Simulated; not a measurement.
C₃H₃FO (SMILES C#COCF)

Input

```
crystal:
  periodic: [false, false, false]
  atoms:
    - {symbol: C, position_ang: [-1.977605, -0.480453, 0.459834]}
    - {symbol: C, position_ang: [-1.048605, 0.094066, -0.033265]}
    - {symbol: O, position_ang: [-0.054154, 0.724492, -0.573200]}
    - {symbol: C, position_ang: [1.216428, 0.193375, -0.222817]}
    - {symbol: F, position_ang: [2.122649, 0.954210, -0.857831]}
    - {symbol: H, position_ang: [-2.814506, -0.976414, 0.887487]}
    - {symbol: H, position_ang: [1.358982, 0.273424, 0.858937]}
    - {symbol: H, position_ang: [1.289009, -0.839901, -0.574948]}
basis:
  gaussian: {orbitals: def2-TZVPP}
hamiltonian: {xc: pbe0, dispersion: d4}
output: {orbitals: {seedname: orbitals}}
```

Run with:

```sh
dft run in.yaml --threads 2 --pin off --events-out ev --progress --plain --max-ram 4352MiB
```

Geometry: PBE0-D4/def2-TZVP.

All numbers below come from an electronic-structure code, RKS PBE0-D4/def2-TZVPP.

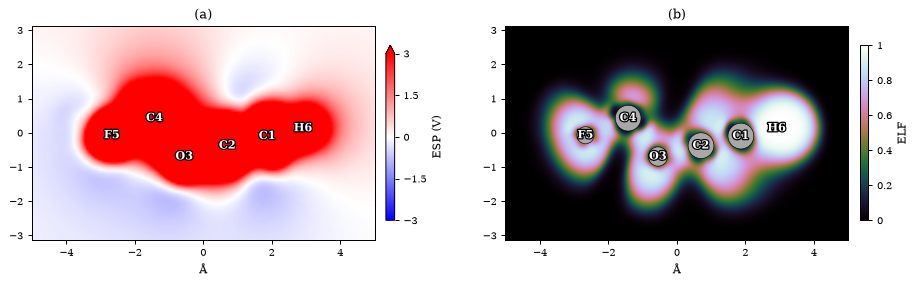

Figure 1. (a) electrostatic potential; (b) ELF on the plane of atoms C2, O3 and C4. Grey discs cover the atomic cores in the ELF map.

> What does the map show?

- The section cuts through C, O, F and H sites.
- C–C (1.20 Å): the ELF peaks at about 0.75 between the atoms: a short, multiple covalent bond.
- C–O (1.30 Å): the ELF peaks at about 0.85 between the atoms, as expected for a polar covalent bond.
- C–F (1.34 Å): the ELF peaks at about 0.85 between the atoms (a shared but strongly polarised pair).
- C–H (1.06 Å): the ELF climbs to about 1 towards the hydrogen, as it does in any bond to H; an ordinary covalent bond to hydrogen.
- C–O (1.42 Å): the ELF peaks at about 0.90 between the atoms; a shared but strongly polarised pair.
- The ELF also peaks beside O3 and F5, away from the bonds: lone-pair regions.
- In this plane, outside the dense part of the molecule, the potential is most negative (−0.8 V) near O3.

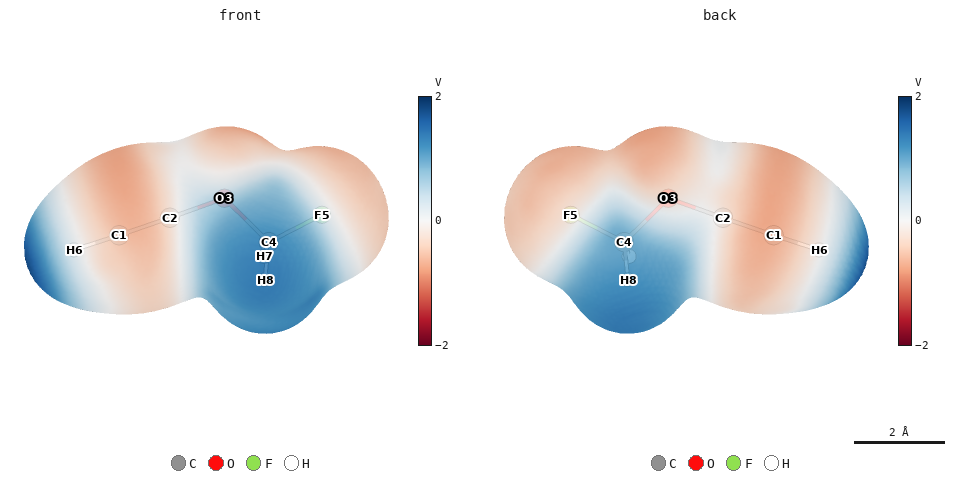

Figure 2. The electrostatic potential painted on the density surface at 0.002 e/bohr³, seen from the front and from behind; the colour scale runs from red (negative) to blue (positive).

> Which sites attract a positive test charge, and which a negative one?

A positive charge is drawn to the negative regions and a negative charge to the positive ones. The most negative region (about −0.8 V) lies over C1, C2 and O3, the most positive (about +1.7 V) over H6.

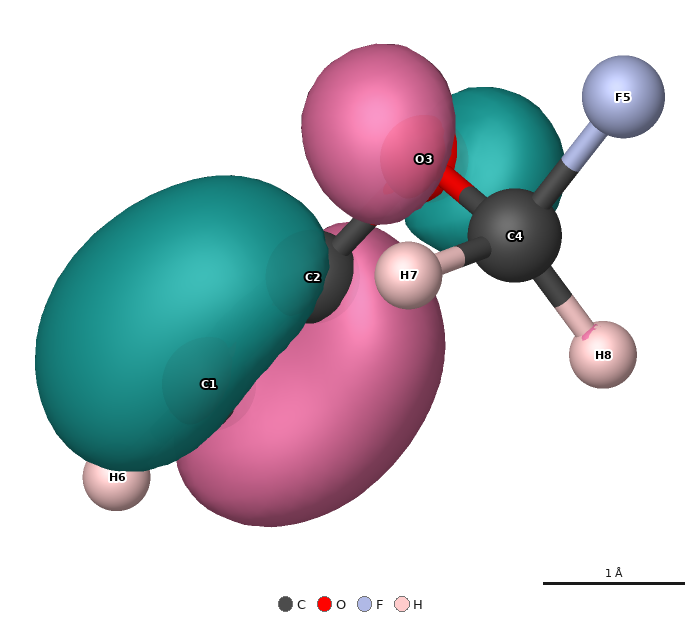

Figure 3. The HOMO at ±0.15 Å⁻³ᐟ² (teal and pink are the two phases), seen at an oblique angle.

> Describe this orbital and give its energy.

By Hirshfeld shares it lies mainly on C1 (about 45 %), C2 (about 25 %) and O3 (about 20 %); π-bonding across C1–C2. Its energy is −7.45 eV.

The PBE0-D4/def2-TZVPP single point behind this (8 atoms in its input) needed 2.8 s of wall time on 2 threads of Arm Neoverse V2. The host was shared, so the time is rough. The program was a development build.
